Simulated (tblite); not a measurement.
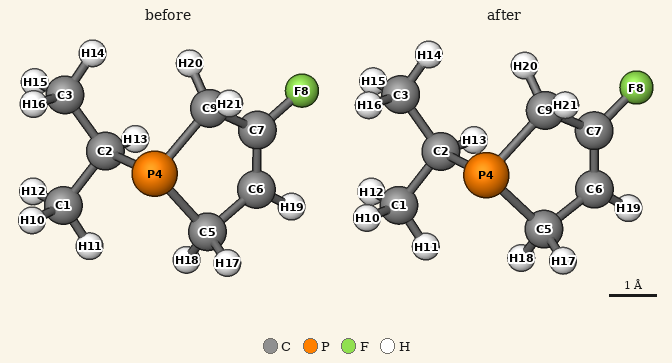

The structure of C7H12FP before (left) and after (right) a relaxation, at one scale.

Style: ball-and-stick. Shown at a tilt.

The calculation used tblite, GFN2-xTB geometry optimisation, gas phase. 

### Describe what moved and what it gained.

P4 moves most after the best rigid fit: 0.13 Å. By element the largest moves are P 0.13 Å, H 0.08 Å, F 0.08 Å, C 0.07 Å. Some distances before and after: P4–C5 1.830 → 1.880 Å, P4–C9 1.830 → 1.874 Å, C2–H13 1.078 → 1.097 Å, C1–H10 1.106 → 1.089 Å. Among the angles between lasting bonds that change: C5–P4–C9 98.5° → 90.6°, P4–C5–C6 99.4° → 107.0°, P4–C9–C7 99.4° → 105.1°. After 48 geometry steps the energy has fallen by 7.87 kcal/mol. Cost: 0.35 s on 1 thread of Intel(R) Xeon(R) Platinum 8488C, with other jobs on the host.
